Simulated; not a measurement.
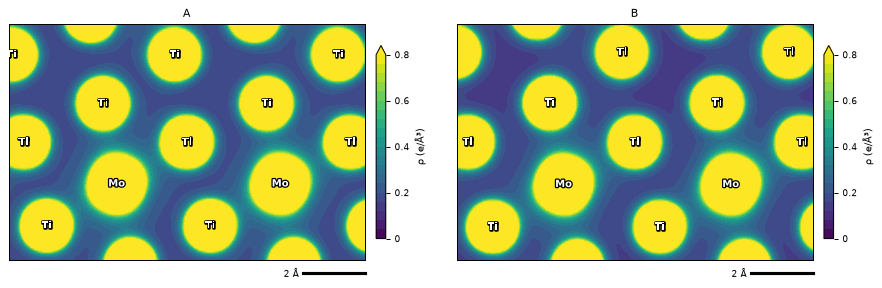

Ti$_{4}$Mo. The valence charge density (pseudo) of two cells that differ in size and shape, on the (101) plane of each (indices in the axes of the calculation cell), at one length scale and on one colour scale: B has 17.4 Å³ an atom and A 16.4.

Space group I4/m; a generated structure, not necessarily the stable one; computed without spin polarisation.

Computed with DFT PBE, scalar-relativistic, plane waves, PAW.

The density is the valence pseudo-density of a PAW calculation; it isn't the true density close to the nuclei.

The larger cell:

```cif
data_structure
_symmetry_space_group_name_H-M 'P 1'
_symmetry_Int_Tables_number 1
_cell_length_a 5.4336
_cell_length_b 5.4336
_cell_length_c 5.4336
_cell_angle_alpha 95.078
_cell_angle_beta 95.078
_cell_angle_gamma 145.385
_cell_volume 87.00
loop_
_atom_site_label
_atom_site_type_symbol
_atom_site_fract_x
_atom_site_fract_y
_atom_site_fract_z
_atom_site_occupancy
Ti1 Ti 0.22121 0.59058 0.81179 1
Ti2 Ti 0.59058 0.77879 0.36937 1
Ti3 Ti 0.40942 0.22121 0.63063 1
Ti4 Ti 0.77879 0.40942 0.18821 1
Mo1 Mo 0.00000 0.00000 0.00000 1
```

The smaller cell: a = 5.315 Å, b = 5.315 Å, c = 5.315 Å, α = 95.15°, β = 95.15°, γ = 145.12°.

Question: What changes from the larger cell to the smaller?

Answer: From the larger cell to the smaller, the shortest Ti–Ti contact goes from 2.87 to 2.82 Å, and the density at its midpoint from 0.18 to 0.19 e/Å³; Ti–Mo goes from 2.69 to 2.66 Å; the pressure goes from −3.3 to 3.8 GPa.

Timing: of two timed runs behind this (PBE fixed-volume relaxation; inputs of 5 atoms), the shorter took 52 s of wall time and the longer 56 s, on one thread of Intel Xeon 6975P-C (Granite Rapids). Launch command: `dft run input.yaml --threads 1 --pin off --max-ram 2560MiB --backend cpu --events-out ev --progress --plain --runs-dir out`. The hosts were shared with other jobs. The program was a development build.
